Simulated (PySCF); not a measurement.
# 2-methoxy-1,3-cyclohexadiene (C7H10O): a tour of settings, part 2 of 2

PySCF 2.14.0. Atoms count from 0.

## 5. Indirect couplings: PBE0/6-31++G**

What the job is given:

```
{"job": {"kind": "j", "xc": "PBE0", "basis": "6-31++G**", "scf": {"damp": 0.3}}, "charge": 0, "multiplicity": 1}
C      2.908780     0.055961    -0.138084
O      1.793978    -0.115422    -0.973122
C      0.554071     0.015336    -0.411330
C      0.274677     0.291977     0.866000
C     -1.152960     0.465437     1.304042
C     -2.104535    -0.416295     0.497195
C     -1.775206    -0.362458    -0.964580
C     -0.525152    -0.176857    -1.374522
H      3.783792    -0.079612    -0.772039
H      2.929402     1.059023     0.301498
H      2.922702    -0.687063     0.666589
H      1.037504     0.475241     1.605042
H     -1.434655     1.518401     1.171762
H     -1.245862     0.236842     2.367320
H     -3.136743    -0.107198     0.670399
H     -2.015520    -1.458597     0.828037
H     -2.577917    -0.530997    -1.666757
H     -0.245116    -0.177402    -2.415763
```

Level: PBE0/6-31++G** indirect spin-spin coupling, non-relativistic, gas phase.

Log:

```text
damping 0.30 in the first 6 cycles
final grid: 143384 points
cycle   1  E = -347.4886710739  dE =  1.220e+00  |g| = 5.216e-01  |ddm| = 8.782e+00
cycle   2  E = -347.5315825351  dE = -4.291e-02  |g| = 3.234e-01  |ddm| = 3.052e+00
cycle   3  E = -347.5426535000  dE = -1.107e-02  |g| = 2.329e-01  |ddm| = 1.804e+00
cycle   4  E = -347.5463305575  dE = -3.677e-03  |g| = 1.881e-01  |ddm| = 1.101e+00
cycle   5  E = -347.5478304635  dE = -1.500e-03  |g| = 1.645e-01  |ddm| = 9.629e-01
cycle   6  E = -347.5357194698  dE =  1.211e-02  |g| = 2.956e-01  |ddm| = 1.321e+00
cycle   7  E = -347.4987541357  dE =  3.697e-02  |g| = 5.194e-01  |ddm| = 2.208e+00
cycle   8  E = -347.5526617160  dE = -5.391e-02  |g| = 3.486e-02  |ddm| = 1.366e+00
cycle   9  E = -347.5529380175  dE = -2.763e-04  |g| = 8.044e-03  |ddm| = 9.981e-02
cycle  10  E = -347.5529544556  dE = -1.644e-05  |g| = 2.028e-03  |ddm| = 3.345e-02
cycle  11  E = -347.5529555029  dE = -1.047e-06  |g| = 4.252e-04  |ddm| = 8.688e-03
cycle  12  E = -347.5529555419  dE = -3.894e-08  |g| = 2.088e-04  |ddm| = 2.161e-03
cycle  13  E = -347.5529555536  dE = -1.173e-08  |g| = 3.718e-05  |ddm| = 1.098e-03
cycle  14  E = -347.5529555539  dE = -3.479e-10  |g| = 1.063e-05  |ddm| = 2.082e-04
converged SCF energy = -347.5529555539

Indirect spin-spin couplings (Hz)
  i      j    bonds     total        FC       PSO       DSO        SD
  0 C    1 O    1     10.004    10.515    -0.388    -0.123         -
  0 C    2 C    2     -0.836    -0.506    -0.304    -0.025         -
  0 C    3 C    3      3.447     3.483    -0.063     0.027         -
  0 C    4 C    4      0.394     0.418     0.021    -0.045         -
  0 C    6 C    4      0.591     0.578     0.084    -0.072         -
  0 C    7 C    3      3.825     3.863     0.047    -0.085         -
  0 C    8 H    1    157.996   157.021     0.232     0.743         -
  0 C    9 H    1    150.589   149.567     0.220     0.802         -
  0 C   10 H    1    151.006   149.990     0.216     0.800         -
  0 C   11 H    4      0.723     0.607    -0.220     0.335         -
  0 C   12 H    5     -0.297    -0.238     0.116    -0.174         -
  0 C   13 H    5     -0.181    -0.128     0.108    -0.161         -
  0 C   16 H    5      0.185     0.275     0.199    -0.290         -
  0 C   17 H    4     -0.370    -0.253     0.204    -0.321         -
  1 O    2 C    1      9.655     6.608     3.219    -0.173         -
  1 O    3 C    2      1.846    -0.194     2.023     0.017         -
  1 O    4 C    3      0.408     0.202     0.168     0.037         -
  1 O    6 C    3     -3.006    -2.758    -0.285     0.036         -
  1 O    7 C    2    -11.492   -11.609     0.140    -0.022         -
  1 O    8 H    2    -10.567   -10.060    -0.568     0.060         -
  1 O    9 H    2     -1.399    -0.886    -0.630     0.116         -
  1 O   10 H    2     -1.497    -0.984    -0.629     0.115         -
  1 O   11 H    3     -1.017    -1.304     0.247     0.040         -
  1 O   12 H    4     -1.266    -1.334    -0.064     0.132         -
  1 O   13 H    4     -0.349    -0.416    -0.101     0.168         -
  1 O   15 H    5      0.350     0.292    -0.032     0.090         -
  1 O   16 H    4     -1.216    -1.232    -0.141     0.157         -
  1 O   17 H    3     -1.552    -1.439     0.011    -0.124         -
  2 C    3 C    1    101.309   108.140    -7.137     0.307         -
  2 C    4 C    2      0.448     0.545    -0.130     0.033         -
  2 C    5 C    3      5.907     6.003    -0.139     0.043         -
  2 C    6 C    2     -2.672    -2.778     0.079     0.026         -
  2 C    7 C    1     82.763    84.640    -2.201     0.325         -
  2 C    8 H    3      8.808     9.136     0.216    -0.544         -
  2 C    9 H    3      0.619     0.793    -0.197     0.022         -
  2 C   10 H    3      0.739     0.907    -0.188     0.019         -
  2 C   11 H    2     -6.852    -5.352    -1.278    -0.223         -
  2 C   12 H    3      8.584     8.694    -0.057    -0.052         -
  2 C   13 H    3      6.435     6.558     0.227    -0.349         -
  2 C   14 H    4     -1.582    -1.409     0.138    -0.311         -
  2 C   15 H    4     -4.723    -4.685    -0.074     0.036         -
  2 C   16 H    3     10.813    11.006     0.199    -0.392         -
  2 C   17 H    2     -4.014    -3.684    -0.282    -0.049         -
  3 C    4 C    1     62.460    62.835    -0.627     0.252         -
  3 C    5 C    2     -4.320    -4.334    -0.022     0.036         -
  3 C    6 C    3      9.450     9.211     0.229     0.011         -
  3 C    7 C    2     -1.351    -1.535     0.177     0.006         -
  3 C    9 H    4      1.179     1.153    -0.194     0.221         -
  3 C   10 H    4      1.008     0.981    -0.191     0.218         -
  3 C   11 H    1    167.491   165.967     0.464     1.060         -
  3 C   12 H    2    -11.142   -11.273     0.126     0.006         -
  3 C   13 H    2     -7.518    -7.437    -0.044    -0.037         -
  3 C   14 H    3      8.503     8.684     0.209    -0.390         -
  3 C   15 H    3      5.096     5.086    -0.015     0.025         -
  3 C   16 H    4     -3.754    -3.616     0.263    -0.402         -
  3 C   17 H    3      3.658     3.828     0.313    -0.483         -
  4 C    5 C    1     52.125    51.989    -0.092     0.228         -
  4 C    6 C    2     -3.846    -3.808    -0.069     0.030         -
  4 C    7 C    3      4.675     4.767    -0.112     0.020         -
  4 C    9 H    5     -0.263    -0.223     0.046    -0.086         -
  4 C   10 H    5     -0.260    -0.219     0.060    -0.101         -
  4 C   11 H    2      0.420     0.484     0.106    -0.170         -
  4 C   12 H    1    145.266   143.607     0.723     0.935         -
  4 C   13 H    1    149.725   148.063     0.771     0.892         -
  4 C   14 H    2     -3.579    -3.618     0.143    -0.104         -
  4 C   15 H    2     -5.782    -5.826     0.117    -0.073         -
  4 C   16 H    3      4.706     4.845     0.257    -0.396         -
  4 C   17 H    4     -0.681    -0.545     0.241    -0.378         -
  5 C    6 C    1     58.527    59.244    -0.952     0.235         -
  5 C    7 C    2     -2.627    -2.335    -0.287    -0.005         -
  5 C   10 H    6      0.241     0.278     0.072    -0.109         -
  5 C   11 H    3      4.257     4.371     0.256    -0.370         -
  5 C   12 H    2     -5.218    -5.271     0.120    -0.068         -
  5 C   13 H    2     -4.145    -4.180     0.137    -0.101         -
  5 C   14 H    1    148.619   146.929     0.808     0.882         -
  5 C   15 H    1    144.774   143.073     0.771     0.930         -
  5 C   16 H    2      2.067     2.234     0.072    -0.239         -
  5 C   17 H    3      6.969     7.225     0.206    -0.462         -
  6 C    7 C    1     97.224   105.176    -8.172     0.221         -
  6 C    9 H    5     -0.230    -0.141     0.143    -0.231         -
  6 C   10 H    5     -0.203    -0.124     0.122    -0.201         -
  6 C   11 H    4     -3.326    -3.201     0.279    -0.404         -
  6 C   12 H    3      4.963     4.962    -0.000     0.001         -
  6 C   13 H    3      9.387     9.590     0.209    -0.412         -
  6 C   14 H    2     -7.196    -7.014    -0.087    -0.095         -
  6 C   15 H    2    -11.899   -12.030     0.160    -0.029         -
  6 C   16 H    1    169.867   168.991    -0.002     0.877         -
  6 C   17 H    2     -5.528    -3.869    -1.233    -0.426         -
  7 C    8 H    4     -0.383    -0.290     0.197    -0.290         -
  7 C    9 H    4     -0.350    -0.250     0.146    -0.246         -
  7 C   10 H    4     -0.348    -0.252     0.154    -0.250         -
  7 C   11 H    3      6.551     6.786     0.230    -0.465         -
  7 C   12 H    4     -4.298    -4.227    -0.028    -0.043         -
  7 C   13 H    4     -1.507    -1.291     0.165    -0.381         -
  7 C   14 H    3      6.336     6.565     0.209    -0.437         -
  7 C   15 H    3     10.240    10.395     0.006    -0.161         -
  7 C   16 H    2     -4.487    -2.822    -1.267    -0.399         -
  7 C   17 H    1    169.821   168.756     0.058     1.007         -
  8 H    9 H    2    -14.116   -13.451     1.881    -2.547         -
  8 H   10 H    2    -14.166   -13.500     1.885    -2.551         -
  8 H   11 H    5     -0.496    -0.100     0.794    -1.190         -
  8 H   12 H    6     -0.413    -0.102     0.676    -0.987         -
  8 H   13 H    6     -0.246     0.061     0.689    -0.995         -
  8 H   14 H    7     -0.276     0.033     0.690    -1.000         -
  8 H   15 H    7     -0.226     0.020     0.527    -0.772         -
  8 H   16 H    6     -0.259     0.045     0.654    -0.959         -
  8 H   17 H    5     -0.185     0.015     0.533    -0.733         -
  9 H   10 H    2    -12.130   -11.585     1.788    -2.333         -
  9 H   12 H    6      0.649     0.693     0.046    -0.090         -
  9 H   13 H    6      0.269     0.391     0.294    -0.417         -
  9 H   14 H    7     -0.269    -0.015     0.578    -0.832         -
  9 H   15 H    7     -0.291    -0.071     0.500    -0.721         -
  9 H   16 H    6     -0.328     0.002     0.678    -1.008         -
  9 H   17 H    5     -0.326    -0.009     0.722    -1.039         -
 10 H   12 H    6      0.343     0.575     0.545    -0.777         -
 10 H   16 H    6     -0.323    -0.002     0.646    -0.967         -
 10 H   17 H    5     -0.367     0.005     0.855    -1.226         -
 11 H   12 H    3      3.222     3.551     0.761    -1.089         -
 11 H   13 H    3      7.136     6.984    -0.026     0.177         -
 11 H   14 H    4     -0.221     0.289     1.193    -1.703         -
 11 H   15 H    4     -2.507    -2.176     0.666    -0.996         -
 11 H   16 H    5      0.787     1.402     1.170    -1.785         -
 11 H   17 H    4      0.911     1.589     1.258    -1.935         -
 12 H   13 H    2    -18.303   -17.962     1.701    -2.041         -
 12 H   14 H    3      7.405     7.325    -0.009     0.088         -
 12 H   15 H    3     18.799    19.642     1.788    -2.631         -
 12 H   16 H    4     -2.520    -2.160     0.721    -1.082         -
 12 H   17 H    5      0.812     1.234     0.745    -1.168         -
 13 H   14 H    3      0.927     1.131     0.464    -0.668         -
 13 H   15 H    3      8.048     7.980    -0.003     0.071         -
 13 H   17 H    5     -0.503     0.104     1.189    -1.796         -
 14 H   15 H    2    -19.226   -18.879     1.743    -2.090         -
 14 H   16 H    3      6.440     6.376     0.142    -0.077         -
 14 H   17 H    4     -1.718    -1.131     1.140    -1.728         -
 15 H   16 H    3      3.548     3.927     0.896    -1.275         -
 15 H   17 H    4     -5.486    -4.931     0.990    -1.545         -
 16 H   17 H    3     10.907    11.318     0.112    -0.522         -
```

It took 78 s on 1 thread of Intel Xeon at 2.70GHz, shared host; peak memory 0.97 GiB.

The basis is not made for couplings: without tight functions at the nuclei these values are rough.

Couplings of 1 Hz or more, nine at most for each number of bonds, with means over like pairs (isotopes 13C, 1H, 17O):

```tsv
pair	bonds	J (Hz)	Fermi contact (Hz)	dihedral (°)
C6–H16	1	169.9	169.0	–
C7–H17	1	169.8	168.8	–
C3–H11	1	167.5	166.0	–
C0–H8	1	153.2	152.2	–
C4–H12	1	147.5	145.8	–
C5–H14	1	146.7	145.0	–
C2–C3	1	101.3	108.1	–
C6–C7	1	97.2	105.2	–
C2–C7	1	82.8	84.6	–
H14–H15	2	-19.2	-18.9	–
H12–H13	2	-18.3	-18.0	–
H8–H9	2	-13.5	-12.8	–
O1–C7	2	-11.5	-11.6	–
C6–H14	2	-9.5	-9.5	–
C3–H12	2	-9.3	-9.4	–
C2–H11	2	-6.9	-5.4	–
C6–H17	2	-5.5	-3.9	–
C5–H12	2	-4.7	-4.7	–
H16–H17	3	10.9	11.3	0
C2–H16	3	10.8	11.0	-178
H12–H15	3	9.9	10.4	–
C3–C6	3	9.4	9.2	–
C7–H14	3	8.3	8.5	–
H12–H14	3	7.7	7.7	-47
C2–H12	3	7.5	7.6	–
C6–H12	3	7.2	7.3	–
C5–H17	3	7.0	7.2	177
C3–H16	4	-3.8	-3.6	–
H14–H17	4	-3.6	-3.0	–
C6–H11	4	-3.3	-3.2	–
C2–H14	4	-3.2	-3.0	–
C7–H12	4	-2.9	-2.8	–
H11–H14	4	-1.4	-0.9	–
H12–H16	4	-1.3	-1.1	–
O1–H16	4	-1.2	-1.2	–
```

Where two rows join the same classes of atoms, they are the two kinds of pair (J and J′ of an AA′XX′ pattern), each a mean over its own pairs alone.

The spin-dipole term was not solved, so all couplings lack that part.

The response was solved for the nuclei of C, H alone, so couplings that need other nuclei can be missing.

Quadrupole couplings from the field gradients of the same density:

```tsv
atom	isotope	eQq/h (MHz)	η
O1	17O	-10.2	0.72
```

Joined with the shifts from before (PBE0/pcSseg-1, scaled to CDCl3), the couplings predict the line list below for 400 MHz.

1H NMR δ 5.91 (m, 1H), 5.87 (m, 1H), 4.37 (tt, J = 5.2, 1.4 Hz, 1H), 3.56 (s, 3H), 2.31 (m, 2H), 2.16 (m, 2H).

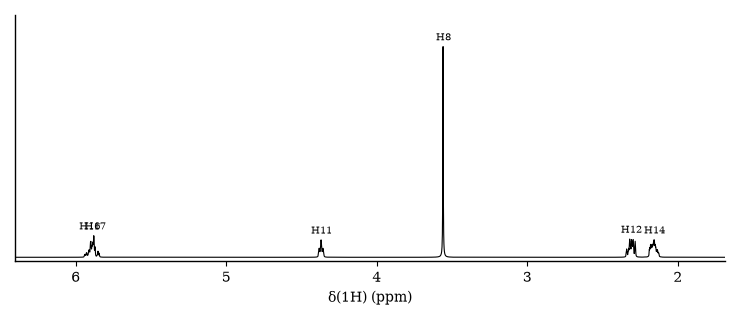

Simulated proton spectrum at 400 MHz, by exact diagonalisation of each spin system; lines 1.2 Hz wide, exchangeable protons uncoupled.

## 6. Shielding tensors: CAM-B3LYP/pcSseg-1

Same as in step 5 but for these lines:

```diff
@@ -1,2 +1,2 @@
-{"job": {"kind": "j", "xc": "PBE0", "basis": "6-31++G**", "scf": {"damp": 0.3}}, "charge": 0, "multiplicity": 1}
+{"job": {"kind": "nmr", "xc": "CAM-B3LYP", "basis": "pcSseg-1", "pop": true, "grid": 3}, "charge": 0, "multiplicity": 1}
 C      2.908780     0.055961    -0.138084
```

Method: GIAO CAM-B3LYP/pcSseg-1 NMR shielding, non-relativistic, gas phase.

Log:

```text
coarse grid: 14888 points
cycle   1  E = -347.5813241755  dE =  1.470e+00  |g| = 5.480e-01  |ddm| = 3.847e+00
cycle   2  E = -347.5813747783  dE = -5.060e-05  |g| = 6.034e-01  |ddm| = 9.194e-01
cycle   3  E = -347.6422448172  dE = -6.087e-02  |g| = 8.144e-02  |ddm| = 4.727e-01
cycle   4  E = -347.6431740378  dE = -9.292e-04  |g| = 4.017e-02  |ddm| = 7.958e-02
cycle   5  E = -347.6435334991  dE = -3.595e-04  |g| = 8.728e-03  |ddm| = 4.002e-02
cycle   6  E = -347.6435502183  dE = -1.672e-05  |g| = 3.240e-03  |ddm| = 1.045e-02
cycle   7  E = -347.6435529292  dE = -2.711e-06  |g| = 4.698e-04  |ddm| = 3.313e-03
final grid: 210992 points
cycle   8  E = -347.7227915371  dE = -3.907e-05  |g| = 4.717e-03  |ddm| = 2.341e-02
cycle   9  E = -347.7227917265  dE = -1.894e-07  |g| = 4.920e-03  |ddm| = 7.447e-03
cycle  10  E = -347.7227965948  dE = -4.868e-06  |g| = 7.729e-04  |ddm| = 3.651e-03
cycle  11  E = -347.7227966984  dE = -1.036e-07  |g| = 1.947e-04  |ddm| = 7.681e-04
cycle  12  E = -347.7227967065  dE = -8.130e-09  |g| = 5.681e-05  |ddm| = 2.398e-04
cycle  13  E = -347.7227967072  dE = -6.667e-10  |g| = 1.754e-05  |ddm| = 5.687e-05
converged SCF energy = -347.7227967072

GIAO shielding tensors (ppm)
atom      isotropic    diamagn.    paramagn.     s11        s22        s33       span
  0 C      129.156     243.442    -114.286     99.335    110.845    177.288     77.953
  1 O      232.074     398.099    -166.025    124.215    275.476    296.531    172.317
  2 C       18.240     254.409    -236.169    -89.516     42.036    102.200    191.716
  3 C       87.902     259.513    -171.611     12.106     86.491    165.108    153.002
  4 C      159.984     245.717     -85.733    150.201    161.323    168.429     18.228
  5 C      158.457     246.478     -88.022    148.228    160.972    166.169     17.941
  6 C       45.421     255.600    -210.179    -66.677     46.660    156.280    222.957
  7 C       49.587     252.119    -202.533    -64.790     66.353    147.197    211.987
  8 H       27.741      27.533       0.207     23.618     26.131     33.473      9.855
  9 H       28.265      29.437      -1.172     25.255     25.938     33.601      8.347
 10 H       28.269      29.599      -1.331     25.161     25.930     33.715      8.554
 11 H       27.268      34.307      -7.039     23.703     27.541     30.559      6.857
 12 H       29.339      30.082      -0.743     24.349     28.224     35.445     11.095
 13 H       29.679      29.752      -0.073     25.234     28.387     35.415     10.180
 14 H       29.759      28.809       0.950     25.655     27.965     35.656     10.000
 15 H       29.548      29.763      -0.215     25.554     27.555     35.535      9.981
 16 H       25.641      30.421      -4.780     23.646     25.826     27.450      3.804
 17 H       25.711      31.346      -5.635     23.740     24.831     28.562      4.822
```

It took 64 s on 1 thread of Intel Xeon at 2.70GHz, shared host; peak memory 0.98 GiB.

Key values: δ C2 166.9, C6 139.7, C7 135.5, C3 97.2, H16 6.14, H17 6.07 ppm.

## 7. Side by side: NMR shifts

Shifts (ppm) of some atoms, chosen among heavy atoms and hydrogens apart, means over like atoms, with basis size and wall time:

```tsv
run	C2	C6	C7	C3	H12	H14	O1	functions	time
PBE0/pcSseg-1	162.6	136.3	132.4	94.9	2.34	2.17	110.4	186	44 s
CAM-B3LYP/pcSseg-1	166.9	139.7	135.5	97.2	2.27	2.12	108.1	186	64 s
```

## 8. Results

The summary covers parts 1 to 2.

```
                                                              quantity                                            value
                                13C shifts against TMS (PBE0/pcSseg-1)  162.6, 136.3, 132.4, 94.9, 55.1, 26.6, 25.3 ppm
1H shifts against TMS (PBE0/pcSseg-1, means over atoms taken as alike)           6.15, 6.11, 4.52, 3.66, 2.34, 2.17 ppm
                                17O shifts against H2O (PBE0/pcSseg-1)                                        110.4 ppm
                                       lowest singlet (PBE0/def2-SVPD)                      4.65 eV (267 nm), f = 0.069
                              brightest single state of those computed                      state 6, 6.63 eV, f = 0.075
                                                        lowest triplet                                          2.96 eV
                        largest coupling of the table (PBE0/6-31++G**)                         1J(C,H) C6–H16, 169.9 Hz
                                              range of the shift of C2                               162.6 to 166.9 ppm
                                         property runs in this session  5, of which 1 failed and 0 gave unsound results
```

What this shows: Single values in the summary come from the first run of each kind that ended normally (PBE0/pcSseg-1; PBE0/def2-SVPD; PBE0/6-31++G**), which need not be the best level. The lowest singlet, at 4.65 eV, is HOMO→LUMO 0.98 and is bright; of the 6 states computed, the strongest absorption comes from state 6 at 6.63 eV (the last computed, so partners may be missing). The lowest triplet lies 1.69 eV below the lowest singlet (triplets in Tamm-Dancoff, singlets in full TDDFT). States above −ε(HOMO) lie where TDDFT describes them poorly and they hang on the basis; the brightest is among them. Of the pairs tabulated at PBE0/6-31++G**, C6–H16 couples most strongly (169.9 Hz; Fermi contact 169.0 Hz). Couplings across rotatable bonds belong to this one conformer; where others are populated, the observed values are averages. In ppm, C2 moves most: its shift spreads over 4.3 ppm, from 162.6 (PBE0/pcSseg-1) to 166.9 (CAM-B3LYP/pcSseg-1). Couplings from bases without tight functions are rough.
